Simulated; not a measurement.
# Rb2Re: from a guess to a relaxed structure, part 3 of 4

The task: take a trial cell of Rb2Re to zero force and stress.

DFT PBE, scalar-relativistic, plane waves, PAW.

## Step 4: Spin check on a coarse mesh

The input, input.yaml:

```yaml
crystal:
  lattice:
    - [3.154123427, 0.0, 0.0]
    - [-1.5770617135, 2.7315510145, 0.0]
    - [0.0, 0.0, 10.2952223451]
  atoms:
    - { symbol: Rb, position: [0.3333333333, 0.6666666667, 0.7242156427] }
    - { symbol: Rb, position: [0.6666666667, 0.3333333333, 0.2757843573] }
    - { symbol: Re, position: [0.0, 0.0, 0.0], spin: 1.0 }
basis:
  ecutwfc: 420
kpoints:
  mp_grid: { grid: [6, 6, 2] }
hamiltonian:
  xc: pbe
scf:
  occupations: { method: gaussian, width: 0.1 }
  lower_state_search: "off"
output:
  forces: true
  stress: true
  eigenvalues: true
  populations: true
magnetization:
  spin_polarized: true
```

The run is started by

```
dft run input.yaml --threads 1 --pin off --max-ram 2048MiB --backend cpu --events-out ev --progress --plain --runs-dir out
```

The log of the run, shortened:

```text
[...]
SCF converged after 19 iterations
Magnetization: 0.1600 μB (16.5800 up, 16.4200 down)
Absolute magnetization: 0.1655 μB (∫|ρ↑−ρ↓|, with the PAW one-centre terms)
Spin contamination: 0.0012 ħ² per cell (⟨S²⟩ above its minimum at these occupations)
Per-site moments (μB) at R_I (Å): [(0.001309410354423431, 1.3010759136485426), (0.001309410354423337, 1.3010759136485426), (0.12775407407913777, 1.3010759136485426)]
[...]
        0.005025       0.000000      -0.000000
        0.000000       0.005025      -0.000000
       -0.000000      -0.000000       0.330096
  P = ⅓ Tr σ = 0.1134 GPa (1.134 kbar)
--- Band table (eV; the first three rows and the last of 28) ---
[... band rows left out ...]
[...]
--- Löwdin populations: 3 sites ---
  site symbol       q [e]    m [muB]
     0     Rb      8.4843     0.0012
     1     Rb      8.4843     0.0012
     2     Re     15.4086     0.1505
  spilling = 0.018871 (of n_electrons = 33.000000)
```

Wall time 6.1 s (1 thread of Arm Neoverse V2, shared host); peak memory 0.34 GiB.

By site:

| atom | moment in the atom's sphere (μB) | Löwdin electrons |
| --- | --- | --- |
| Rb1 | 0.00 | 8.48 |
| Rb2 | 0.00 | 8.48 |
| Re3 | 0.13 | 15.41 |

The Löwdin counts miss 0.62 of the 33 electrons, which the atomic orbitals do not span, so they are no charges.

The same cell is solved with trial moments on Re. The largest site moment that stays is 0.13 μB and the cell's total 0.16 μB. The workflow keeps spin only above 0.25 μB on a site, so the next run goes without spin.

## Step 5: Full relaxation

The end of the coarse run is made exact in the group found at a tolerance of 0.06 Å and reduced to its primitive cell.

The input, input.yaml:

```yaml
crystal:
  lattice:
    - [3.154123427, 0.0, 0.0]
    - [-1.5770617135, 2.7315510145, 0.0]
    - [0.0, 0.0, 10.2952223451]
  atoms:
    - { symbol: Rb, position: [0.3333333333, 0.6666666667, 0.7242156427] }
    - { symbol: Rb, position: [0.6666666667, 0.3333333333, 0.2757843573] }
    - { symbol: Re, position: [0.0, 0.0, 0.0] }
basis:
  ecutwfc: 420
kpoints:
  mp_grid: { grid: [18, 18, 6] }
hamiltonian:
  xc: pbe
scf:
  occupations: { method: gaussian, width: 0.1 }
output:
  forces: true
  stress: true
  eigenvalues: true
relax:
  adjacent_minimum: "off"
  f_tol: 0.01
  max_steps: 80
  cell: { stress_tol: 0.05 }
```

The run is started by

```
dft run input.yaml --threads 1 --pin off --max-ram 2048MiB --backend cpu --events-out ev --progress --plain --runs-dir out
```

The log of the run:

```text
Warning: RAYON_NUM_THREADS=1 ignored (pool sized by the plan → 1); use --threads N
[... 9 set-up lines as earlier in the session ...]
Crystal: 3 atoms, lattice volume = 88.700 Å³
Basis set: ecut = 420 eV, 1727 PW (Γ), exchange–correlation on 48×48×144 points (8 copies of the dense FFT grid, shifted against one another)
Bands: 21, of which v1, the nominal top of the filled ones, is band 17 counted from 1 (16 counted from 0)
[... 1 set-up line as earlier in the session ...]
Space group: P-3m1 (ITA 164), of the structure as read, at distance tolerance 4.5e-5 Å
k-points: 202 of 1944
[... 8 set-up lines as earlier in the session ...]
SCF iter   1: F=—  HF=-17397.532029 eV  |F-HF|=—  |Δ(HF+E_count)|=         —  Δρ=2.03e-2  dr2=4.82e0  ethr=1.77e-3  ⟨swp⟩=6.0  Hψ=20821  notcnv=0
preconditioner: auto → Kerker (q_TF=auto, 2.314 Å⁻¹)  [metal: Δε(μ)=0.003 eV  Ē_g=9.767 eV  σ=0.100 eV  W_gap=0.02  n_scr=12 (ndim 8)  ℏωp=18.1 eV  f_vac=0.000  D(μ)=3.27/eV (n_scr^D=26)]
SCF iter   2: F=—  HF=-17397.363811 eV  |F-HF|=—  |Δ(HF+E_count)|=   1.68e-1  Δρ=9.71e-3  dr2=1.41e0  ethr=1.77e-3  ⟨swp⟩=1.1  Hψ=5869  notcnv=0
SCF iter   3: F=—  HF=-17397.283651 eV  |F-HF|=—  |Δ(HF+E_count)|=   8.02e-2  Δρ=1.54e-3  dr2=1.05e-2  ethr=1.77e-3  ⟨swp⟩=1.7  Hψ=4773  notcnv=0
SCF iter   4: F=—  HF=-17397.282648 eV  |F-HF|=—  |Δ(HF+E_count)|=   1.00e-3  Δρ=5.89e-4  dr2=1.05e-3  ethr=3.18e-5  ⟨swp⟩=2.0  Hψ=5355  notcnv=0
SCF iter   5: F=—  HF=-17397.282588 eV  |F-HF|=—  |Δ(HF+E_count)|=   5.99e-5  Δρ=1.69e-4  dr2=1.02e-4  ethr=3.17e-6  ⟨swp⟩=1.4  Hψ=4652  notcnv=0
SCF iter   6: F=—  HF=-17397.282575 eV  |F-HF|=—  |Δ(HF+E_count)|=   1.30e-5  Δρ=5.56e-5  dr2=1.07e-5  ethr=3.09e-7  ⟨swp⟩=2.2  Hψ=6230  notcnv=0
SCF iter   7: F=—  HF=-17397.282590 eV  |F-HF|=—  |Δ(HF+E_count)|=   1.49e-5  Δρ=1.57e-5  dr2=3.43e-7  ethr=3.24e-8  ⟨swp⟩=2.0  Hψ=5259  notcnv=0
SCF iter   8: F=-17397.282590 eV  HF=-17397.282590 eV  |F-HF|=3.02e-8  |Δ(HF+E_count)|=   4.42e-8  Δρ=4.65e-6  dr2=5.28e-8  ethr=3.03e-10  ⟨swp⟩=7.1  Hψ=20710  notcnv=0
SCF 1 converged in 8 iterations: F = -17397.282590 eV  dr2 = 5.28e-8
relax step   1: F+E_penalty+E_count = -17397.28259025 eV  Δ(F+E_penalty+E_count) = +0.000e0 eV  max|allowed force component| = 5.834e-2 eV/Å  Δτ_max = 0.0000 Å  P = +0.110 GPa  Ω = 88.700 Å³  (8 SCF iters, dr2 threshold 1.00e-7 eV, accepted)
Crystal: 3 atoms, lattice volume = 88.888 Å³
[... 2 set-up lines as earlier in the session ...]
iter 1 solved again at ethr=8.46e-4 eV; its pass at ethr=3.10e-3 eV (dr2=2.79e-1 eV) is discarded
SCF iter   1: F=—  HF=-17397.298196 eV  |F-HF|=—  |Δ(HF+E_count)|=         —  Δρ=5.07e-3  dr2=2.87e-1  ethr=8.46e-4  ⟨swp⟩=1.0  Hψ=24005  notcnv=0
preconditioner: auto → Kerker (q_TF=auto, 2.313 Å⁻¹)  [metal: Δε(μ)=0.006 eV  Ē_g=9.782 eV  σ=0.100 eV  W_gap=0.03  n_scr=12 (ndim 8)  ℏωp=18.0 eV  f_vac=0.000  D(μ)=3.87/eV (n_scr^D=38)]
SCF iter   2: F=—  HF=-17397.289029 eV  |F-HF|=—  |Δ(HF+E_count)|=   9.17e-3  Δρ=2.15e-3  dr2=6.68e-2  ethr=8.46e-4  ⟨swp⟩=1.0  Hψ=4242  notcnv=0
SCF iter   3: F=—  HF=-17397.286017 eV  |F-HF|=—  |Δ(HF+E_count)|=   3.01e-3  Δρ=2.77e-4  dr2=6.73e-4  ethr=2.02e-4  ⟨swp⟩=1.0  Hψ=4242  notcnv=0
SCF iter   4: F=—  HF=-17397.285932 eV  |F-HF|=—  |Δ(HF+E_count)|=   8.46e-5  Δρ=8.64e-5  dr2=2.15e-5  ethr=2.04e-6  ⟨swp⟩=1.0  Hψ=4247  notcnv=0
SCF iter   5: F=—  HF=-17397.285947 eV  |F-HF|=—  |Δ(HF+E_count)|=   1.45e-5  Δρ=3.62e-5  dr2=5.48e-6  ethr=6.52e-8  ⟨swp⟩=2.8  Hψ=6264  notcnv=0
SCF iter   6: F=-17397.285946 eV  HF=-17397.285947 eV  |F-HF|=2.40e-8  |Δ(HF+E_count)|=   3.61e-7  Δρ=6.79e-6  dr2=6.78e-8  ethr=9.09e-10  ⟨swp⟩=5.3  Hψ=19690  notcnv=0
SCF 2 converged in 6 iterations: F = -17397.285946 eV  dr2 = 6.78e-8
relax step   2: F+E_penalty+E_count = -17397.28594649 eV  Δ(F+E_penalty+E_count) = -3.356e-3 eV  max|allowed force component| = 3.490e-2 eV/Å  Δτ_max = 0.0174 Å  P = -0.114 GPa  Ω = 88.888 Å³  energy of the carried Pulay correction = -2.772e-5 eV  (6 SCF iters, dr2 threshold 3.00e-7 eV, accepted)
Crystal: 3 atoms, lattice volume = 89.268 Å³
Basis set: ecut = 420 eV, 1739 PW (Γ), exchange–correlation on 48×48×144 points (8 copies of the dense FFT grid, shifted against one another)
iter 1 solved again at ethr=5.37e-4 eV; its pass at ethr=3.10e-3 eV (dr2=1.77e-1 eV) is discarded
SCF iter   1: F=—  HF=-17397.293472 eV  |F-HF|=—  |Δ(HF+E_count)|=         —  Δρ=3.75e-3  dr2=1.65e-1  ethr=5.37e-4  ⟨swp⟩=1.0  Hψ=22480  notcnv=0
preconditioner: auto → Kerker (q_TF=auto, 2.311 Å⁻¹)  [metal: Δε(μ)=0.003 eV  Ē_g=9.801 eV  σ=0.100 eV  W_gap=0.02  n_scr=12 (ndim 8)  ℏωp=18.0 eV  f_vac=0.000  D(μ)=3.53/eV (n_scr^D=38)]
SCF iter   2: F=—  HF=-17397.288376 eV  |F-HF|=—  |Δ(HF+E_count)|=   5.10e-3  Δρ=1.71e-3  dr2=4.28e-2  ethr=5.00e-4  ⟨swp⟩=1.0  Hψ=4242  notcnv=0
SCF iter   3: F=—  HF=-17397.286407 eV  |F-HF|=—  |Δ(HF+E_count)|=   1.97e-3  Δρ=2.15e-4  dr2=2.50e-4  ethr=1.30e-4  ⟨swp⟩=1.0  Hψ=4242  notcnv=0
SCF iter   4: F=—  HF=-17397.286378 eV  |F-HF|=—  |Δ(HF+E_count)|=   2.93e-5  Δρ=5.45e-5  dr2=9.23e-6  ethr=7.58e-7  ⟨swp⟩=2.2  Hψ=5250  notcnv=0
SCF iter   5: F=—  HF=-17397.286390 eV  |F-HF|=—  |Δ(HF+E_count)|=   1.28e-5  Δρ=1.69e-5  dr2=1.49e-6  ethr=2.80e-8  ⟨swp⟩=2.1  Hψ=6242  notcnv=0
SCF iter   6: F=-17397.286390 eV  HF=-17397.286390 eV  |F-HF|=3.84e-8  |Δ(HF+E_count)|=   6.47e-8  Δρ=4.20e-6  dr2=6.37e-8  ethr=2.31e-10  ⟨swp⟩=5.0  Hψ=19828  notcnv=0
SCF 3 converged in 6 iterations: F = -17397.286390 eV  dr2 = 6.37e-8
relax step   3: F+E_penalty+E_count = -17397.28639023 eV  Δ(F+E_penalty+E_count) = -4.437e-4 eV  max|allowed force component| = 7.897e-3 eV/Å  Δτ_max = 0.0272 Å  P = +0.002 GPa  Ω = 89.268 Å³  energy of the carried Pulay correction = -8.364e-5 eV  (6 SCF iters, dr2 threshold 7.61e-8 eV, accepted)
Crystal: 3 atoms, lattice volume = 89.065 Å³
iter 1 solved again at ethr=4.35e-5 eV; its pass at ethr=3.10e-3 eV (dr2=1.44e-2 eV) is discarded
SCF iter   1: F=—  HF=-17397.287058 eV  |F-HF|=—  |Δ(HF+E_count)|=         —  Δρ=1.15e-3  dr2=1.50e-2  ethr=4.35e-5  ⟨swp⟩=1.1  Hψ=20043  notcnv=0
preconditioner: auto → Kerker (q_TF=auto, 2.312 Å⁻¹)  [metal: Δε(μ)=0.003 eV  Ē_g=9.799 eV  σ=0.100 eV  W_gap=0.02  n_scr=12 (ndim 8)  ℏωp=18.0 eV  f_vac=0.000  D(μ)=3.80/eV (n_scr^D=38)]
SCF iter   2: F=—  HF=-17397.286661 eV  |F-HF|=—  |Δ(HF+E_count)|=   3.97e-4  Δρ=5.16e-4  dr2=3.72e-3  ethr=4.35e-5  ⟨swp⟩=1.0  Hψ=4242  notcnv=0
SCF iter   3: F=—  HF=-17397.286508 eV  |F-HF|=—  |Δ(HF+E_count)|=   1.53e-4  Δρ=7.00e-5  dr2=1.70e-5  ethr=1.13e-5  ⟨swp⟩=1.0  Hψ=4242  notcnv=0
SCF iter   4: F=—  HF=-17397.286521 eV  |F-HF|=—  |Δ(HF+E_count)|=   1.30e-5  Δρ=2.28e-5  dr2=8.50e-7  ethr=5.16e-8  ⟨swp⟩=2.4  Hψ=6033  notcnv=0
SCF iter   5: F=—  HF=-17397.286523 eV  |F-HF|=—  |Δ(HF+E_count)|=   2.16e-6  Δρ=8.01e-6  dr2=1.72e-7  ethr=2.57e-9  ⟨swp⟩=2.1  Hψ=6283  notcnv=0
SCF iter   6: F=—  HF=-17397.286523 eV  |F-HF|=—  |Δ(HF+E_count)|=   1.13e-8  Δρ=1.94e-6  dr2=4.06e-9  ethr=5.20e-10  ⟨swp⟩=2.0  Hψ=5040  notcnv=0
SCF iter   7: F=—  HF=-17397.286523 eV  |F-HF|=—  |Δ(HF+E_count)|=  4.29e-10  Δρ=5.35e-7  dr2=3.84e-10  ethr=1.23e-11  ⟨swp⟩=2.5  Hψ=7098  notcnv=0
SCF iter   8: F=—  HF=-17397.286523 eV  |F-HF|=—  |Δ(HF+E_count)|=  3.27e-11  Δρ=1.81e-7  dr2=1.03e-10  ethr=1.16e-12  ⟨swp⟩=2.4  Hψ=6089  notcnv=0
SCF iter   9: F=-17397.286523 eV  HF=-17397.286523 eV  |F-HF|=7.28e-12  |Δ(HF+E_count)|=  1.46e-11  Δρ=3.82e-8  dr2=5.92e-12  ethr=1.00e-12  ⟨swp⟩=6.0  Hψ=18866  notcnv=0
the search or the solves at the SCF's close seem to have found levels that the self-consistency loop had missed (the run counts 2). By its estimate they hold under 1e-12 electrons; where the run keeps them, the occupations were computed again with them
SCF 4 converged in 9 iterations: F = -17397.286523 eV  dr2 = 5.92e-12
relax step   4: F+E_penalty+E_count = -17397.28652303 eV  Δ(F+E_penalty+E_count) = -1.328e-4 eV  max|allowed force component| = 4.596e-4 eV/Å  Δτ_max = 0.0080 Å  P = +0.001 GPa  Ω = 89.065 Å³  energy of the carried Pulay correction = -5.377e-5 eV  (9 SCF iters, accepted)
Initial wavefunctions: pseudopotential atomic-orbital guess (no wavefunctions were taken with the density)
iter 1 solved again at ethr=2.56e-6 eV; its pass at ethr=3.10e-3 eV (dr2=8.44e-4 eV) is discarded
SCF iter   1: F=—  HF=-17397.286552 eV  |F-HF|=—  |Δ(HF+E_count)|=         —  Δρ=2.38e-5  dr2=5.07e-8  ethr=2.56e-6  ⟨swp⟩=3.0  Hψ=33270  notcnv=0
eigensolver tolerance schedule: the retry pair's looser diagonalisation over-reported the residual by 16648.22 of it (diagonalisation noise at an unbounded share of the residual, at the tolerance the schedule requests for it); recorded, not acted on — ethr = c·dr2/N_el stays at c = 1.0e-1
preconditioner: auto → Kerker (q_TF=auto, 2.312 Å⁻¹)  [metal: Δε(μ)=0.005 eV  Ē_g=9.805 eV  σ=0.100 eV  W_gap=0.03  n_scr=12 (ndim 8)  ℏωp=18.0 eV  f_vac=0.000  D(μ)=3.75/eV (n_scr^D=38)]
SCF iter   2: F=—  HF=-17397.286569 eV  |F-HF|=—  |Δ(HF+E_count)|=   1.79e-5  Δρ=1.20e-5  dr2=1.24e-8  ethr=1.54e-10  ⟨swp⟩=3.3  Hψ=10024  notcnv=0
SCF iter   3: F=—  HF=-17397.286570 eV  |F-HF|=—  |Δ(HF+E_count)|=   3.74e-7  Δρ=1.47e-6  dr2=4.77e-10  ethr=3.76e-11  ⟨swp⟩=2.0  Hψ=7569  notcnv=0
SCF iter   4: F=—  HF=-17397.286570 eV  |F-HF|=—  |Δ(HF+E_count)|=   3.77e-9  Δρ=2.98e-7  dr2=4.54e-11  ethr=1.45e-12  ⟨swp⟩=2.0  Hψ=4678  notcnv=0
iter 5 did not close the SCF: its close was put off for the readings that it lacked (scf_convergence_deferred on its scf_iter line)
SCF iter   5: F=-17397.286570 eV  HF=-17397.286570 eV  |F-HF|=3.64e-12  |Δ(HF+E_count)|=    0.00e0  Δρ=2.50e-8  dr2=1.01e-12  ethr=1.00e-12  ⟨swp⟩=1.0  Hψ=4242  notcnv=0
iter 6 did not close the SCF: its close was put off for the readings that it lacked (scf_convergence_deferred on its scf_iter line)
SCF iter   6: F=-17397.286570 eV  HF=-17397.286570 eV  |F-HF|=0.00e0  |Δ(HF+E_count)|=  7.28e-12  Δρ=7.59e-9  dr2=1.14e-13  ethr=1.00e-12  ⟨swp⟩=1.0  Hψ=4242  notcnv=0
iter 7 did not close the SCF: its close was put off for the readings that it lacked (scf_convergence_deferred on its scf_iter line)
SCF iter   7: F=-17397.286570 eV  HF=-17397.286570 eV  |F-HF|=7.28e-12  |Δ(HF+E_count)|=  7.28e-12  Δρ=3.07e-9  dr2=1.98e-14  ethr=1.00e-12  ⟨swp⟩=1.0  Hψ=4242  notcnv=0
iter 8 did not close the SCF: its close was put off for the readings that it lacked (scf_convergence_deferred on its scf_iter line)
SCF iter   8: F=-17397.286570 eV  HF=-17397.286570 eV  |F-HF|=3.64e-12  |Δ(HF+E_count)|=  1.09e-11  Δρ=6.37e-10  dr2=1.37e-15  ethr=1.00e-12  ⟨swp⟩=1.0  Hψ=4242  notcnv=0
SCF iter   9: F=-17397.286570 eV  HF=-17397.286570 eV  |F-HF|=3.64e-12  |Δ(HF+E_count)|=  1.09e-11  Δρ=1.66e-10  dr2=2.94e-17  ethr=1.00e-12  ⟨swp⟩=2.4  Hψ=11528  notcnv=0
SCF 5 converged in 9 iterations: F = -17397.286570 eV  dr2 = 2.94e-17
relax step   5: F+E_penalty+E_count = -17397.28656983 eV  Δ(F+E_penalty+E_count) = -4.680e-5 eV  max|allowed force component| = 4.722e-4 eV/Å  Δτ_max = 0.0000 Å  P = +0.001 GPa  Ω = 89.065 Å³  stress off target by 8.70e-4 GPa  SCF on the basis re-selected at this cell (its energy is not comparable with the rows above)  (9 SCF iters)
basis re-selected at this cell: Δ(F+E_penalty+E_count) = -4.680e-5 eV, ΔP = +0.000 GPa vs the last step (what re-selecting the basis moved, of the pressure what is left beyond the Pulay correction that the steps carried, after the strain that the cell walked since its last selection, with what the two solves' SCF thresholds leave and, on support functions, any second-order correction that the steps lacked; it is no measure of the basis error at this ecutwfc). This SCF's stress stands 8.70e-4 GPa from its target on what of the cell is left free (relax.cell.stress_tol is 5.00e-2 GPa) and its largest allowed force component is 4.72e-4 eV/Å (relax.f_tol is 1.00e-2 eV/Å): within both
SCF converged after 9 iterations
Free energy (F): -17397.286570 eV
Harris-Foulkes:  -17397.286570 eV  (|F-HF|=3.64e-12)
Internal energy: -17397.267798 eV  (E = F + TS)
E sigma→0 (E₀):  -17397.277184 eV
Entropy (-TS):   -0.018772 eV (-6.257 meV/atom)
Fermi energy:    9.992522 eV
--- Per-component energies (eV) ---
  E_band       = -368.733645
  E_kinetic    = 920.150199
  E_local      = -3650.675650  (includes V_loc(G=0)·N_el)
  E_nonlocal   = 400.266453
  E_hartree    = 1376.351435
  E_xc         = -661.668901
  E_vxc        = -573.697240  (∫ρ·V_xc dr)
  E_paw        = -13895.527699  (= ΣΔE_a)
  E_vpaw       = -217.480202  (= ΣTr[D̂ρ^β])
  E_aug_tail   = -0.000075  (compensation charges beyond the density's cutoff)
  E_ewald      = -1886.163559
  E_smearing   = -0.018772  (= −TS)
  E_closure    = -0.000000  (closes the sum)
  Σ components = -17397.286570   (vs F -17397.286570, Δ=0.00e0)
--- Forces (eV/Å), atoms counted from 1 ---
  atom   1  Rb     0.00000000    -0.00000000    -0.00047217
  atom   2  Rb    -0.00000000     0.00000000     0.00047217
  atom   3  Re     0.00000000     0.00000000     0.00000000
  max |Σ_I F_I| component: 4.63e-18 eV/Å
--- Stress (GPa, compression-positive) ---
        0.000870       0.000000      -0.000000
        0.000000       0.000870      -0.000000
       -0.000000      -0.000000       0.000698
  P = ⅓ Tr σ = 0.0008 GPa (0.008 kbar)
--- Band table (eV; the first three rows and the last of 202) ---
  k-point 0: bands = ["-69.6687", "-31.4183", "-31.3809", "-31.3809", "-19.6587", "-19.6545", "-3.6649", "-3.5228", "-1.9851", "-1.9851", "-1.9834", "-1.9834", "4.6097", "7.9241", "9.3695", "9.5419", "9.5454", "9.5454", "11.1072", "11.1072", "11.5289"]
  k-point 1: bands = ["-69.6687", "-31.4182", "-31.3809", "-31.3809", "-19.6584", "-19.6548", "-3.6558", "-3.5325", "-1.9850", "-1.9850", "-1.9836", "-1.9836", "4.6217", "7.9417", "8.9511", "9.5454", "9.5454", "10.0119", "11.1073", "11.1073", "11.4759"]
  k-point 2: bands = ["-69.6687", "-31.4182", "-31.3809", "-31.3809", "-19.6576", "-19.6555", "-3.6307", "-3.5588", "-1.9847", "-1.9847", "-1.9839", "-1.9839", "4.6462", "7.9951", "8.5753", "9.5454", "9.5454", "10.5335", "11.1073", "11.1073", "11.3107"]
  k-point 201: bands = ["-69.6556", "-31.5387", "-31.5387", "-31.3855", "-18.9133", "-18.9133", "-4.3936", "-4.3898", "-4.3784", "-4.3784", "-2.7096", "-2.7096", "8.7356", "8.7356", "8.9531", "8.9531", "9.1272", "11.8948", "12.7195", "12.7195", "13.3084"]
--- Relaxed structure (4 steps of the walk, 4 accepted, 1 SCFs on fresh bases) ---
  F+E_penalty+E_count = -17397.28656983 eV   max|allowed force component| = 4.722e-4 eV/Å   (the final SCF, on the basis selected at the relaxed cell)
  cell:  # Å, volume = 89.0648 Å³
    - [3.1400742195850526, 6.53811412384272e-33, 3.503073055065627e-18]
    - [-1.5700371097925263, 2.7193840439292516, -8.75768263766404e-19]
    - [1.1434212017196164e-17, 3.3007726930497104e-18, 10.430271838387661]
  atoms:
    - { symbol: Rb, position: [0.33333333333333337, 0.6666666666666667, 0.7243895884263943] }
    - { symbol: Rb, position: [0.6666666666666667, 0.33333333333333337, 0.27561041157360566] }
    - { symbol: Re, position: [-1.5166973831018498e-33, -2.585250318223483e-34, 0.0] }
```

Wall time 87 s (1 thread of Arm Neoverse V2, shared host); peak memory 0.58 GiB.

Relaxation path:

| step | energy from step 1 (eV/cell) | largest force component (eV/Å) | pressure (GPa) | volume (Å³) |
| --- | --- | --- | --- | --- |
| 1 | 0.0000 | 0.0583 | 0.11 | 88.70 |
| 2 | -0.0034 | 0.0349 | -0.11 | 88.89 |
| 3 | -0.0038 | 0.0079 | 0.00 | 89.27 |
| 4 | -0.0039 | 0.0005 | 0.00 | 89.06 |
| 5 | -0.0040 | 0.0005 | 0.00 | 89.06 |

Step 1 is the start. Step 5 repeats the geometry before it on a plane-wave basis chosen anew for that cell, so its energy need not be comparable with the rows above.

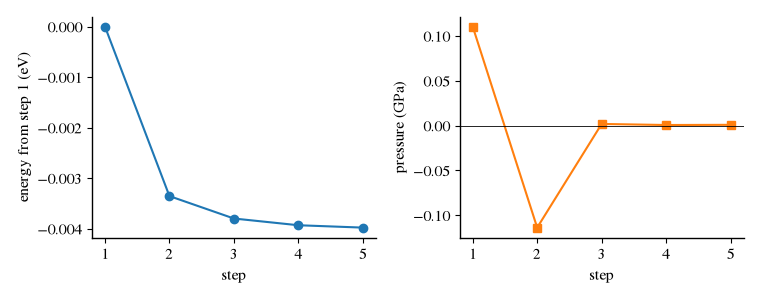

Energy and pressure along the relaxation.

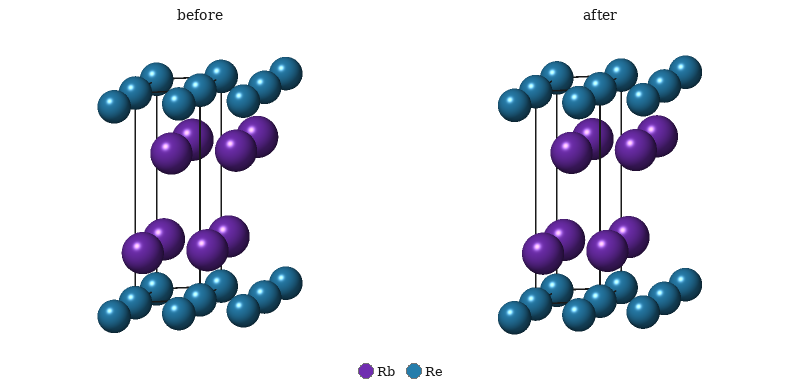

The structure before (left) and after (right) the relaxation, drawn at the same scale.

|  | before | after | change |
| --- | --- | --- | --- |
| a (Å) | 3.154 | 3.140 | -0.4 % |
| b (Å) | 3.154 | 3.140 | -0.4 % |
| c (Å) | 10.295 | 10.430 | +1.3 % |
| volume (Å³/atom) | 29.57 | 29.69 | +0.4 % |
| shortest distance (Å) | 3.154 | 3.140 | -0.4 % |
| space group (0.01 Å) | P-3m1 | P-3m1 | same |

Forces and stress were held to the start's 12 operations: a distortion of lower symmetry was not tested.

## Step 6: Changed: ecutwfc 700 eV, dr2_threshold 1.0e-11

Changes to input.yaml since step 5:

```diff
@@ -10,3 +10,3 @@
 basis:
-  ecutwfc: 420
+  ecutwfc: "700 eV"
 kpoints:
@@ -17,6 +17,7 @@
   occupations: { method: gaussian, width: 0.1 }
+  convergence: { dr2_threshold: 1.0e-11 }
 output:
   forces: true
+  eigenvalues: true
   stress: true
-  eigenvalues: true
 relax:
```

The run is started by

```
dft run input.yaml --threads 1 --pin off --max-ram 2048MiB --backend cpu --events-out ev --progress --plain --runs-dir out
```

The log of the run, shortened:

```text
Warning: RAYON_NUM_THREADS=1 ignored (pool sized by the plan → 1); use --threads N
[...]
[... 4 set-up lines as earlier in the session ...]
[...]
Crystal: 3 atoms, lattice volume = 88.700 Å³
[...]
  cell:  # Å, volume = 89.0539 Å³
    - [3.139937530865831, -9.443942623328375e-33, 3.471180139978299e-18]
    - [-1.5699687654329155, 2.7192656680259946, -8.677950349945678e-19]
    - [1.1330111889330503e-17, 3.270721574626783e-18, 10.429905968217433]
  atoms:
    - { symbol: Rb, position: [0.3333333333333333, 0.6666666666666666, 0.7243781883487763] }
    - { symbol: Rb, position: [0.6666666666666666, 0.3333333333333333, 0.27562181165122374] }
    - { symbol: Re, position: [-1.1625347450956628e-33, -6.179139965147793e-34, -7.418412301374843e-68] }
```

Wall time 3 min (1 thread of Arm Neoverse V2, shared host); peak memory 0.88 GiB.

| run | ending | energy change | pressure (GPa) | gap (eV) | force (eV/Å) | cycles | time |
| --- | --- | --- | --- | --- | --- | --- | --- |
| step 5 | converged | 0 | 0.0 | 0.00 | 0.00 | - | 87 s |
| variant | converged | -1.0 meV/atom | 0.0 | 0.00 | 0.00 | - | 3 min |

Changing the cutoff and convergence setting moves the energy by -1.0 meV/atom. More plane waves (700 against 420 eV) lower the energy, so the reference carries about that much basis error. Cost: 3 min against 87 s.

(Part 3 of 4 ends here.)
